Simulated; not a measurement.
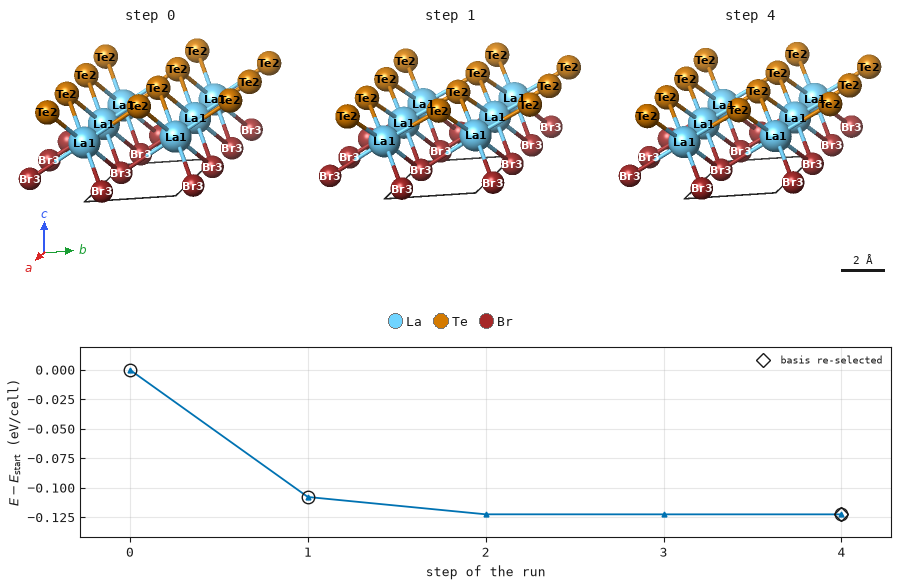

Frames of a relaxation of a slab of composition LaTeBr (coarse preliminary run), marked on the history of the run. The picture is a ball-and-stick view of the 2 × 1 repeat of the cell, outlined in the plane, without the vacuum, seen slightly off an axis.

Computed with DFT PBE+D3(BJ), scalar-relativistic, plane waves, PAW. Settings: plane-wave cutoff 420 eV; k-point mesh 6 × 6 × 1; occupations gaussian; smearing width 0.1 eV; no spin polarisation; cell and atoms relaxed; force threshold 0.05 eV/Å; at most 80 steps.

Question: What happens along the run?

Answer: Te2 moves most relative to the layer's centre: 0.17 Å along the normal (−c). By element the largest moves are Te 0.17 Å, Br 0.15 Å, La 0.02 Å. The cell stays as it was. Near-neighbour distances that change, for instance: La1–Te2 3.209 → 3.101 Å, La1–Br3 3.209 → 3.141 Å. Among the angles between lasting bonds that change: Te2–La1–Te2 90.1° → 94.2°, La1–Te2–La1 90.1° → 94.2°, Te2–La1–Br3 89.9° → 86.6°. Over 3 accepted moves (4 points after the start) the energy falls by 0.122 eV per cell of the calculation. Largest force component: 0.99 eV/Å at the start, 0.00072 eV/Å at the end. The SCF was repeated once at an unchanged geometry on a basis and grid sized afresh for the cell, which shifted the energy by less than 0.05 meV per cell of the calculation at most. Cost: 33 s on 2 threads of Arm Neoverse V1 (shared host), peak memory 0.66 GiB. From step 0 to 1: Te2 moves most (0.20 Å), energy −0.108 eV per cell of the calculation. From step 1 to 4: La1 moves most (0.04 Å), energy −14.7 meV per cell of the calculation.

| step | E − E(0), meV/atom | largest force component, eV/Å | note |
| --- | --- | --- | --- |
| 0 | 0.00 | 0.9890 |  |
| 1 | -35.92 | 0.4724 |  |
| 2 | -40.82 | 0.0149 |  |
| 3 | -40.83 | 0.0007 |  |
| 4 | -40.83 | 0.0007 | same geometry, new basis |
